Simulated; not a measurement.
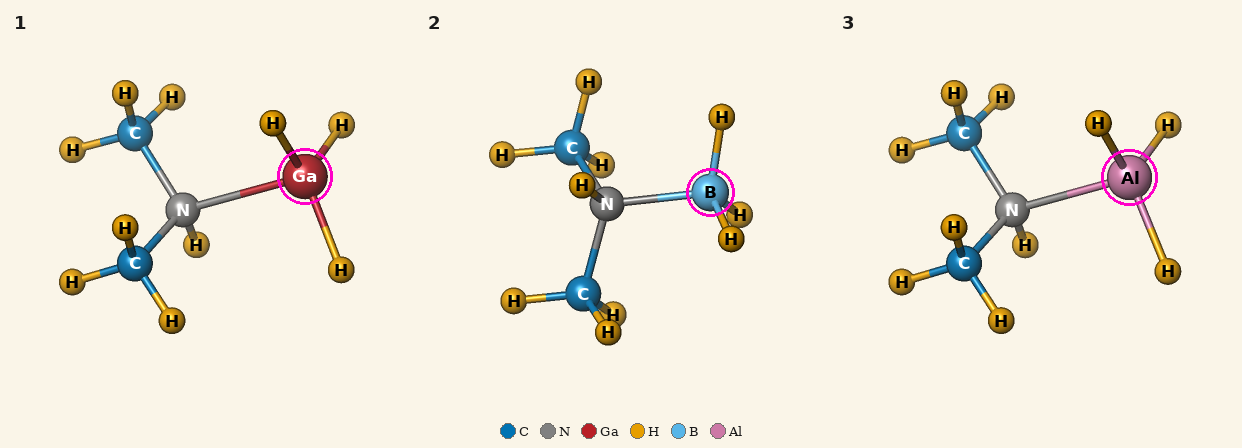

3 molecules with one skeleton, seen from the same side and at one scale; the atom that differs is circled. Each species is neutral and a spin singlet. Computed geometries: PBE0-D4/def2-TZVP optimisations, one conformation each. Properties computed with an electronic-structure code.

One atom differs, called X below: Ga in panel 1, B in panel 2, Al in panel 3. Their formulas are C2H10GaN (`C[NH+](C)[GaH3-]`), C2H10BN (`[BH3-][NH+](C)C`), C2H10AlN (`C[NH+](C)[AlH3-]`).

Question: Rank them by the HOMO–LUMO gap, lowest first (PBE0-D4/def2-TZVPP).

Answer: 3 (Al), 1 (Ga), 2 (B).

Question: Rank them by the mean angle N–X–H, lowest first (PBE0-D4/def2-TZVP).

Answer: 1 (Ga), 3 (Al), 2 (B).

Give the values. With PBE0-D4/def2-TZVP: mean length of X–H (Å), length of X–N (Å), mean angle N–X–H (°). With PBE0-D4/def2-TZVPP: HOMO energy (Kohn–Sham orbital) (eV), HOMO–LUMO gap (eV). With B3LYP-D4/def2-TZVPP: dipole moment (D).

| quantity | 1 (Ga) | 2 (B) | 3 (Al) |
| --- | --- | --- | --- |
| mean length of X–H (Å) | 1.584 | 1.215 | 1.606 |
| length of X–N (Å) | 2.131 | 1.624 | 2.045 |
| mean angle N–X–H (°) | 98.6 | 105.6 | 99.6 |
| HOMO energy (Kohn–Sham orbital) (eV) | −7.44 | −7.69 | −7.35 |
| HOMO–LUMO gap (eV) | 7.64 | 8.15 | 7.49 |
| dipole moment (D) | 4.92 | 5.15 | 5.35 |

Wall-clock times with 14 atoms in the input: PBE0-D4/def2-TZVPP single point (3 runs), 2.3 to 6 s each; B3LYP-D4/def2-TZVPP single point (3 runs), 3.8 to 8.5 s each; PBE0-D4/def2-TZVP relaxation (3 runs), 16 to 47 s each. They ran on 4 threads of Arm Neoverse V1 or Arm Neoverse V2 (where recorded). This isn't a like-for-like benchmark. Some hosts were shared, and the program was a development build.
